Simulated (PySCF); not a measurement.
**Run report: C4H5N, NMR shielding calculation**

C4H5N ((E)-2-Butenenitrile), computed with GIAO PBE0/pcSseg-1 NMR shielding, non-relativistic, gas phase (PySCF 2.14.0).

The geometry comes from this level: GFN2-xTB, MD frame at 9900 fs, 220 K. Figures and captions count atoms from 1; the log counts them from 0 in places.

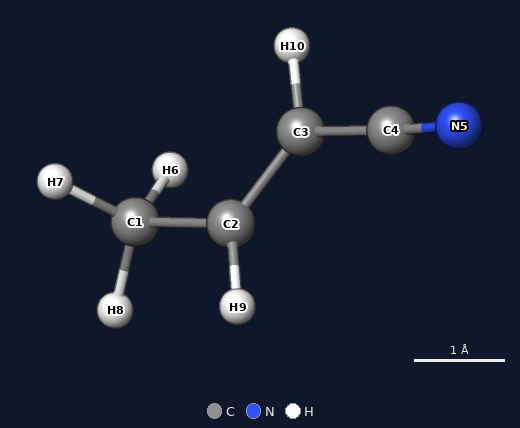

Figure 1. The input geometry (ball-and-stick view, seen at a tilt; atoms are numbered from 1 in the order of the input).

Input:
```
{"job": {"kind": "nmr", "xc": "PBE0", "basis": "pcSseg-1", "pop": false}, "charge": 0, "multiplicity": 1}
C      2.562530     5.851167     1.066682
C      1.981484     4.463706     0.862781
C      0.933685     4.003912     1.527131
C      0.374294     2.723199     1.378456
N     -0.142733     1.718171     1.195452
H      2.502431     6.085141     2.145130
H      2.009870     6.576039     0.492818
H      3.623434     5.912157     0.812155
H      2.467267     3.857221     0.088029
H      0.381381     4.613969     2.252313
```

The first line tells a small driver script what to run in PySCF; the rest is the geometry in Å.

Launch command:
```bash
OMP_NUM_THREADS=1 python <driver script> task.json out
```

Log:
```
coarse grid: 8512 points
cycle   1  E = -209.7907149274  dE =  5.742e-01  |g| = 4.149e-01  |ddm| = 2.869e+00
cycle   2  E = -209.6783979096  dE =  1.123e-01  |g| = 8.331e-01  |ddm| = 1.083e+00
cycle   3  E = -209.8324732829  dE = -1.541e-01  |g| = 1.144e-01  |ddm| = 7.224e-01
cycle   4  E = -209.8355144064  dE = -3.041e-03  |g| = 2.848e-02  |ddm| = 9.550e-02
cycle   5  E = -209.8357041753  dE = -1.898e-04  |g| = 6.401e-03  |ddm| = 3.043e-02
cycle   6  E = -209.8357139361  dE = -9.761e-06  |g| = 9.068e-04  |ddm| = 6.032e-03
final grid: 82688 points
cycle   7  E = -209.8651802943  dE = -1.794e-05  |g| = 5.335e-03  |ddm| = 1.891e-02
cycle   8  E = -209.8651805473  dE = -2.530e-07  |g| = 5.381e-03  |ddm| = 8.474e-03
cycle   9  E = -209.8651874383  dE = -6.891e-06  |g| = 8.849e-04  |ddm| = 4.048e-03
cycle  10  E = -209.8651875902  dE = -1.518e-07  |g| = 3.149e-04  |ddm| = 7.442e-04
cycle  11  E = -209.8651876114  dE = -2.126e-08  |g| = 6.342e-05  |ddm| = 2.892e-04
cycle  12  E = -209.8651876123  dE = -8.404e-10  |g| = 2.523e-05  |ddm| = 7.135e-05
```

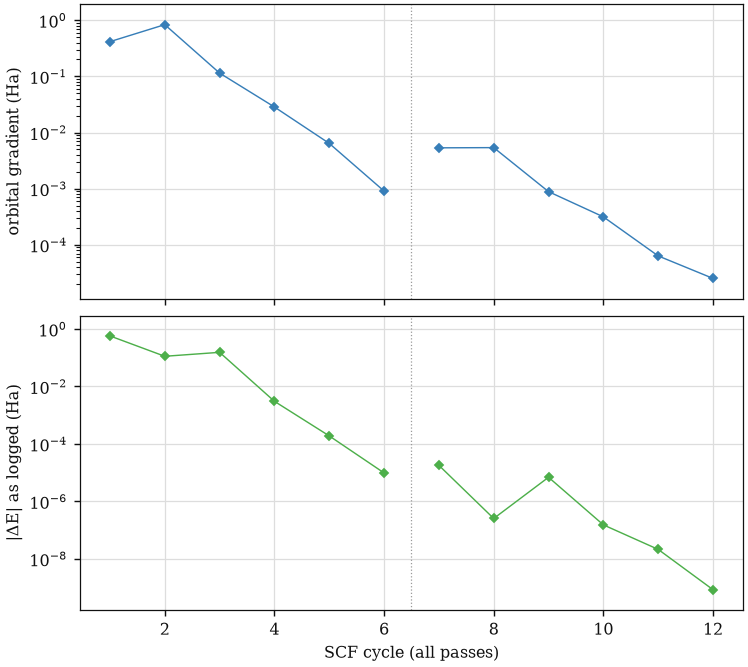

Figure 2. Convergence of the self-consistent field: orbital gradient and size of the energy change against the SCF cycle. The dotted line marks the change from a coarse to the final integration grid. The first 6 cycles use a coarse grid, the final grid takes over at cycle 7, and the field converges after 12 cycles in all.

```
converged SCF energy = -209.8651876123

GIAO shielding tensors (ppm)
atom      isotropic    diamagn.    paramagn.     s11        s22        s33       span
  0 C      165.503     242.233     -76.730    151.573    157.192    187.744     36.170
  1 C       28.920     254.711    -225.791    -93.225     18.332    161.653    254.878
  2 C       79.419     264.599    -185.179    -23.950    105.739    156.468    180.418
  3 C       65.380     266.709    -201.329    -50.768    -46.675    293.584    344.351
  4 N      -49.048     345.055    -394.103   -198.838   -183.215    234.910    433.749
  5 H       29.306      22.193       7.113     25.200     28.757     33.961      8.761
  6 H       29.743      23.140       6.603     25.757     27.958     35.512      9.755
  7 H       29.673      23.712       5.961     25.975     27.686     35.356      9.380
  8 H       24.558      36.333     -11.775     22.502     23.300     27.873      5.371
  9 H       26.079      30.344      -4.264     23.118     25.988     29.132      6.014
```

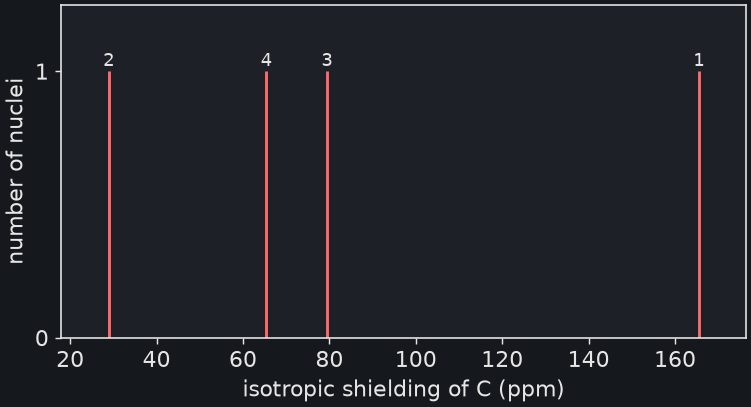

Figure 3. Isotropic shieldings of the carbon nuclei in this fixed geometry, labelled by atom number; shielding grows to the right, so chemical shift grows to the left. The least shielded is C2 (28.9 ppm), the most shielded C1 (165.5 ppm).

Summary:

| quantity | value |
| --- | --- |
| outcome | converged |
| total energy | −209.865188 hartree |
| HOMO | −8.04 eV |
| LUMO | −1.40 eV |
| dipole moment | 4.67 D |
| isotropic shielding, C | 28.9 to 165.5 ppm |
| isotropic shielding, N | −49.0 ppm |
| isotropic shielding, H | 24.6 to 29.7 ppm |
| hardware | 1 CPU thread, shared host |
| wall time | 5.9 s |
| peak memory | 0.51 GiB |

Hardware: one thread of Arm Neoverse V1. The machine was shared with other jobs.
